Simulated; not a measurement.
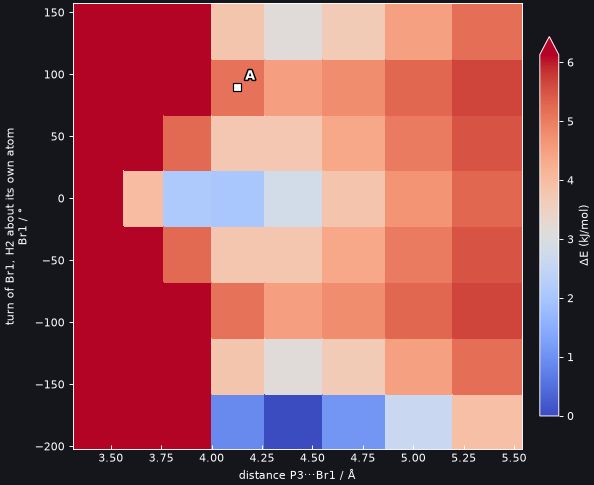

The pair BrH···H₃P. The turn is about an axis along (−0.79, −0.62, 0.01) in the frame of the relaxed pair, normal to the line between the partners. Coordinates scanned: (1) distance P3···Br1; (2) turn of Br1, H2 about its own atom Br1. The grid has 9 × 8 points. Points are written as (first, second). Energies: kJ/mol, counted from the lowest grid point. Energies and slopes of some neighbouring points disagree (a jump in structure or state, or too coarse a mesh). All numbers below come from an electronic-structure code, RKS B3LYP-D4/def2-TZVPD.

In the figure: one coloured cell a grid point, one colour for all values above the top of the scale, the point A.

Is A at rest? If not, where is it pushed?

A, at (4.125 Å, 90°), is not a stationary point. The computed force is 5.4 kJ/mol for each Å towards larger values of distance P3···Br1 and 0.0064 kJ/mol for each degree towards larger values of the second coordinate.

Time and hardware: the run behind this (6 atoms in its input) took 6.3 min of wall time on one thread of Arm Neoverse V2. Command: `dft run input.yaml --threads 1 --pin off --max-ram 2560MiB --backend cpu --events-out ev --progress --plain --runs-dir out`. The host was shared, and the program was a development build.
